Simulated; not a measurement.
B4Pb5O11: several calculations on one system

Part 1: Relaxation

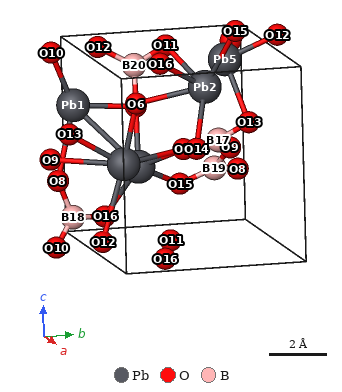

Starting structure of an amorphous cell of composition B$_{4}$Pb$_{5}$O$_{11}$ (coarse preliminary run). A ball-and-stick model of the cell of the calculation (origin shifted), seen slightly off an axis.

Case: the quenched liquid.

All numbers below come from an electronic-structure code, DFT PBE, scalar-relativistic, plane waves, PAW.

Input
```yaml
crystal:
  lattice:
    - [6.960996, -0.170274, -0.299495]
    - [-0.170274, 6.796911, -0.046441]
    - [-0.299495, -0.046441, 6.971227]
  atoms:
    - { symbol: Pb, position: [0.6182964231, 0.1867259514, 0.1783221002] }
    - { symbol: Pb, position: [0.4585408087, 0.642495052, 0.4264186663] }
    - { symbol: Pb, position: [0.1663272537, 0.2775059252, 0.9893033757] }
    - { symbol: Pb, position: [0.7888067531, 0.4839895982, 0.8814591931] }
    - { symbol: Pb, position: [0.0139967493, 0.9050990963, 0.454484038] }
    - { symbol: O, position: [0.259741727, 0.3247528198, 0.3177159916] }
    - { symbol: O, position: [0.0820935829, 0.639234781, 0.0257587162] }
    - { symbol: O, position: [0.6314934483, 0.0875438299, 0.7997121609] }
    - { symbol: O, position: [0.9088362841, 0.9569683404, 0.9770339835] }
    - { symbol: O, position: [0.6822630107, 0.0507877922, 0.4709176582] }
    - { symbol: O, position: [0.1664646569, 0.5272135974, 0.5832008] }
    - { symbol: O, position: [0.1422505582, 0.1578613021, 0.5927276918] }
    - { symbol: O, position: [0.1868952496, 0.9718105252, 0.1653318192] }
    - { symbol: O, position: [0.669969251, 0.5172433455, 0.1623892282] }
    - { symbol: O, position: [0.6847453316, 0.7455060106, 0.7557465598] }
    - { symbol: O, position: [0.576824141, 0.3586026229, 0.5884003358] }
    - { symbol: B, position: [0.071387939, 0.8387661786, 0.0577290523] }
    - { symbol: B, position: [0.6246081471, 0.1662326329, 0.6068736363] }
    - { symbol: B, position: [0.747577686, 0.9193043497, 0.8392891747] }
    - { symbol: B, position: [0.1878590691, 0.3414614438, 0.4973509417] }
  symmetry: { detect: false }
basis:
  ecutwfc: 420
kpoints:
  mp_grid: { grid: [1, 1, 1], shift: [0.25, 0.25, 0.25] }
hamiltonian:
  xc: pbe
scf:
  occupations: { method: gaussian, width: 0.1 }
  lower_state_search: "off"
output:
  forces: true
  stress: true
  eigenvalues: true
relax:
  adjacent_minimum: "off"
  f_tol: 0.04
  max_steps: 70
  cell: { stress_tol: 0.3 }
```

Run as
```bash
dft run input.yaml --threads 2 --pin off --max-ram 5120MiB --backend cpu --events-out ev --progress --plain --runs-dir out
```

Question: Where does the relaxation end?

Answer: The largest moves relative to the cell, 1.66 Å, are those of O7 and O14. O7 goes along [1 3 −2]. Largest moves by element: O 1.66 Å, Pb 1.59 Å, B 0.48 Å. Cell: a 6.970 → 7.730 Å (+10.9 %), b 6.799 → 6.925 Å (+1.9 %), c 6.978 → 6.827 Å (−2.2 %), α 90.7° → 92.6°, β 94.9° → 106.0°, γ 92.8° → 90.3°. Volume +6.6 %. Among the contacts that change: Pb3–O13 2.431 → 5.093 Å, Pb3–O9 2.750 → 4.991 Å, Pb4–O7 2.391 → 4.061 Å, Pb5–O7 4.396 → 2.730 Å. New near contacts form: Pb1–O6 (2.95 → 2.30 Å), Pb3–O11 (3.32 → 2.29 Å), Pb3–O14 (3.89 → 2.27 Å). Near contacts open: Pb3–O13 (2.43 → 5.09 Å), Pb3–O6 (2.34 → 3.11 Å), Pb4–O7 (2.39 → 4.06 Å). Among the angles between lasting bonds that change: Pb3–O7–B17 169.6° → 105.6°, Pb1–O14–Pb4 90.5° → 115.7°, O14–Pb4–O16 120.9° → 98.2°. After 38 accepted moves (48 points after the start) the energy has fallen by 4.149 eV per cell of the calculation. The largest force component left free by the constraints goes from 2.5 to 0.037 eV/Å. The pressure goes from 1.53 to 0.00 GPa. The line search rejected the trial steps at points 21, 30, 32, 34, 35, 41, 46 of the run, counted from 0. The SCF was repeated 3 times at an unchanged geometry on a basis and grid sized afresh for the cell, which shifted the energy by 0.164 eV per cell of the calculation at most. The run took 3.3 min on 2 threads of Arm Neoverse V1, with other jobs on the host, peak memory 0.52 GiB.

The structure at the end:

```
Pb O B
1.0
     7.66649   -0.02064   -0.98609
    -0.03809    6.92363   -0.14734
    -1.03131   -0.17649    6.74628
Pb O B
5 11 4
Direct
  0.43523 0.09545 0.15899
  0.47481 0.60310 0.42106
  0.17876 0.46744 0.87242
  0.72764 0.47872 0.97224
  0.01598 0.90445 0.49364
  0.27713 0.30845 0.30796
  0.13268 0.81554 0.89371
  0.76129 0.09032 0.81071
  0.90023 0.87929 0.06501
  0.67970 0.06938 0.44232
  0.24444 0.52134 0.57186
  0.13316 0.20192 0.56925
  0.20180 0.85422 0.26237
  0.47136 0.42052 0.04363
  0.64104 0.76297 0.80105
  0.64465 0.36360 0.63632
  0.08387 0.85070 0.07007
  0.68859 0.17285 0.61904
  0.76251 0.90518 0.88121
  0.21411 0.33367 0.47730
```

The end point in the same view:

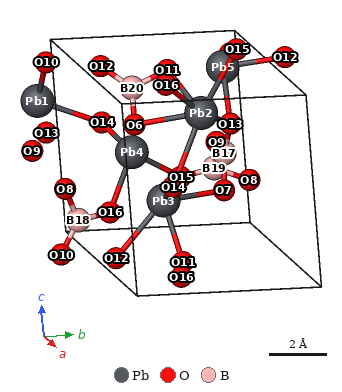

Limits of the set-up: the periodic images lie only 6.8 Å apart, so the values are limited by the cell's size.

Part 2: Dynamics

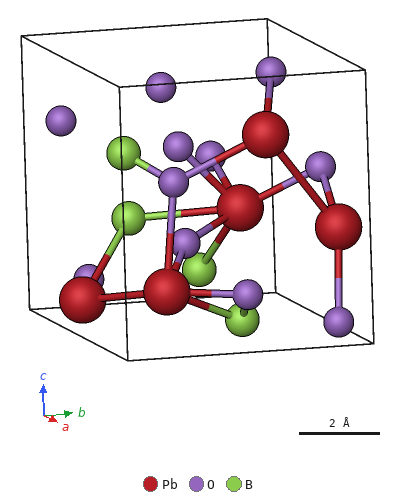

Starting frame of a dynamics run of an amorphous cell of composition B$_{4}$Pb$_{5}$O$_{11}$ (20 atoms in the cell). Style: ball-and-stick. Shown: the simulation cell, slightly off an axis. Bonds to atoms that aren't drawn are left out.

Theory: DFT PBE, scalar-relativistic, plane waves, PAW.

Input file:
```yaml
crystal:
  lattice:
    - [6.960996, -0.170274, -0.299495]
    - [-0.170274, 6.796911, -0.046441]
    - [-0.299495, -0.046441, 6.971227]
  atoms:
    - { symbol: Pb, position: [0.7477216797, 0.2605453005, 0.185386619] }
    - { symbol: Pb, position: [0.4073025514, 0.7020376706, 0.4008069717] }
    - { symbol: Pb, position: [0.3915349343, 0.0576043817, 0.1015143326] }
    - { symbol: Pb, position: [0.8898957024, 0.6247719346, 0.7634524613] }
    - { symbol: Pb, position: [0.8527900601, 0.9237157459, 0.4003637338] }
    - { symbol: O, position: [0.5399557696, 0.4219226633, 0.3133397189] }
    - { symbol: O, position: [0.1078154117, 0.1963220667, 0.1148495375] }
    - { symbol: O, position: [0.5911778873, 0.3228836819, 0.8989423342] }
    - { symbol: O, position: [0.9298510208, 0.8823945365, 0.0698949265] }
    - { symbol: O, position: [0.5999999627, 0.9571770349, 0.5713311266] }
    - { symbol: O, position: [0.3883870617, 0.4655644702, 0.6353275273] }
    - { symbol: O, position: [0.1758885615, 0.0763020323, 0.7140516088] }
    - { symbol: O, position: [0.0742096174, 0.7189110206, 0.5264082737] }
    - { symbol: O, position: [0.8512411827, 0.5477634874, 0.1761553565] }
    - { symbol: O, position: [0.6009884957, 0.7676385897, 0.929132913] }
    - { symbol: O, position: [0.7490975158, 0.3010179751, 0.5829000219] }
    - { symbol: B, position: [0.0565324942, 0.665480523, 0.1111005053] }
    - { symbol: B, position: [0.5793636225, 0.1682427591, 0.6657560446] }
    - { symbol: B, position: [0.6522499319, 0.6004103157, 0.0443278747] }
    - { symbol: B, position: [0.2098845644, 0.3255739081, 0.3486970602] }
  symmetry: { detect: false }
basis:
  ecutwfc: 320
  xc_grid: 1
kpoints:
  mp_grid: { grid: [1, 1, 1], shift: [0.0, 0.0, 0.0] }
hamiltonian:
  xc: pbe
scf:
  occupations: { method: fermi_dirac, width: 0.293 }
  lower_state_search: "off"
  convergence: { dr2_threshold: 1.0e-05 }
output:
  forces: true
  stress: true
md:
  timestep: 1.5
  n_steps: 24
  ensemble: nvt_langevin
  friction: 0.03
  temperature: 3400.0
  initial_velocities: maxwell_boltzmann
  seed: 75161
```

Command:
```bash
dft run input.yaml --threads 2 --pin off --max-ram 5120MiB --backend cpu --events-out ev --progress --plain --runs-dir out
```

Question: Predict how the run goes.

Answer: The mean temperature in the second half is 5390 K (standard deviation 878 K). That is above the set 3400 K, because the structure releases potential energy faster than the thermostat removes it. The potential energy in the second half lies on average 503 meV per atom below the first frame. The mean pressure there is 7.7 GPa. Root-mean-square distances from the starting positions over the second half, with the common drift of all atoms taken out: B 0.94 Å, O 0.61 Å, Pb 0.18 Å. The run lasts only 36 fs, too short to tell vibration from diffusion. Bond changes: 3 B–O bonds form between 15 fs and 30 fs.

Along the run:

```
time (fs)  potential energy (meV/atom)  T (K)  p (GPa)
      0.0                          0.0   3230     -1.2
      3.0                         -4.4   2833     -1.4
      6.0                        -77.7   3941      0.4
      9.0                       -166.8   4827      2.7
     12.0                       -275.5   5266      4.2
     15.0                       -357.5   6866      7.1
     18.0                       -454.9   6930      9.2
     21.0                       -503.2   6302     11.7
     24.0                       -454.5   5309     12.7
     27.0                       -529.8   5361      8.7
     30.0                       -532.2   5303      5.8
     33.0                       -511.6   4626      3.3
     36.0                       -515.4   3900      1.0
```

The paths of the atoms:

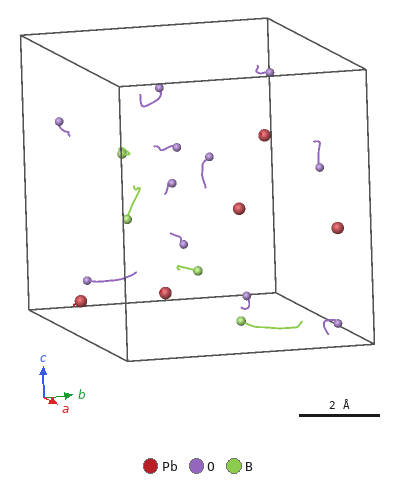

Limits of the set-up: the cutoff lies below the recommended one; the periodic images lie only 6.8 Å apart, so the values are limited by the cell's size.

Cost: 27 s on 2 threads of Arm Neoverse V1 (shared host), peak memory 0.38 GiB.

Part 3: Dynamics

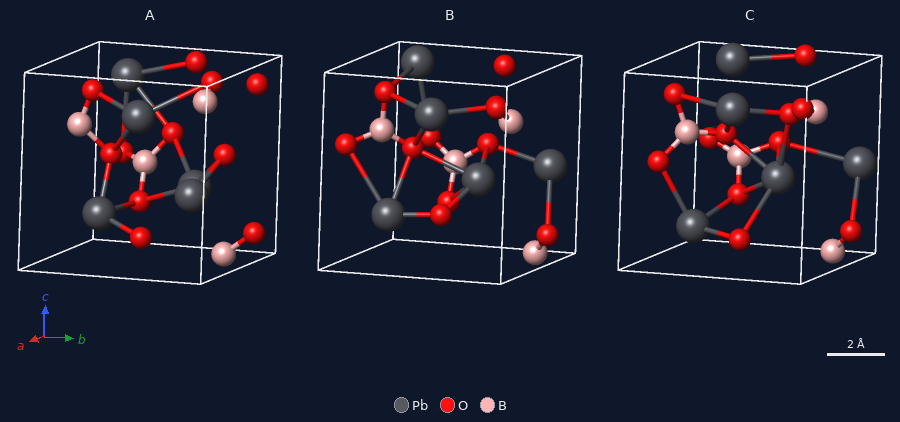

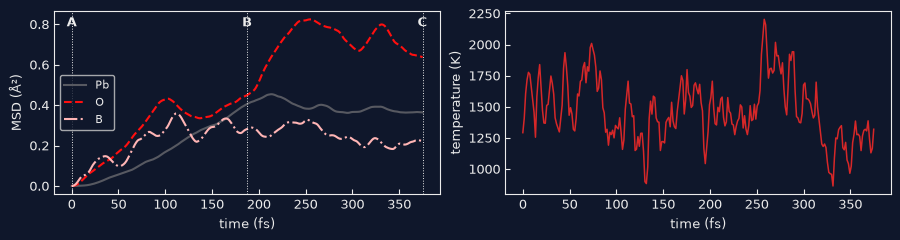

Molecular dynamics of an amorphous cell of composition B4Pb5O11 (20 atoms in the cell), 375 fs long. It starts from the last geometry of an earlier run, with fresh velocities. Frames (A at 0 fs, B at 188 fs, C at 375 fs) and the history of the run. A ball-and-stick model of the simulation cell, seen slightly off an axis. Atoms that leave the cell re-enter on the other side. Bonds to atoms that aren't drawn are left out.

Computed with DFT PBE, scalar-relativistic, plane waves, PAW. Run with plane-wave cutoff 420 eV; k-point mesh 1 × 1 × 1; Fermi-Dirac smearing 0.117 eV; set temperature 1360 K; time step 1.5 fs.

Question: What happens in this trajectory?

Answer: Over the second half the temperature averages 1447 K (spread ±267 K). The potential energy still changes at the end, so equilibrium isn't shown. The potential energy in the second half lies on average 215 meV per atom below the first frame. The mean pressure there is 2.1 GPa. Root-mean-square distances from the starting positions over the second half, with the common drift of all atoms taken out: O 0.84 Å, Pb 0.63 Å, B 0.50 Å. Against the typical shortest distance between atoms in the first frame, about 1.5 Å these are large excursions, but over 375 fs one can't yet tell strong vibration from the start of diffusion. 1 of the 20 free atoms end more than three quarters of that spacing from the start. Bond changes: one B–O bond forms at about 18 fs; one B–O contact opens and closes in turn; one B–O bond breaks at about 297 fs.

Limits of the set-up: the periodic images lie only 6.8 Å apart, so the values are limited by the cell's size.
